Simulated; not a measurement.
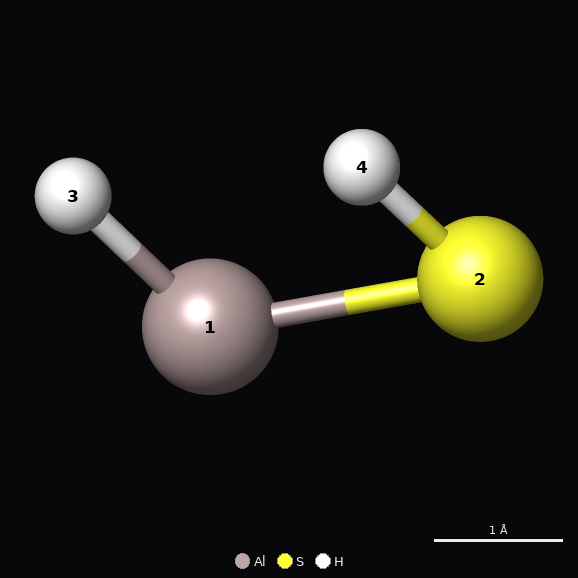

Simulated data, not a measurement (program: the program).

Orthographic view with a scale bar. The species is neutral and a spin doublet. Geometry: moved along internal coordinates away from the minimum.

Reconstruct the coordinates (Å) as seen: x to the right, y up, z towards the viewer, origin at the mean of the atomic positions.

```xyz
4
AlH2S
Al  -0.56  -0.66  -0.53
S    1.55  -0.29  -0.03
H   -1.63   0.36   0.08
H    0.63   0.59   0.49
```

The PBE-D4/def2-TZVPP run behind this (4 atoms in its input) needed 1.9 s on 2 threads (processor not recorded). The program was a development build.
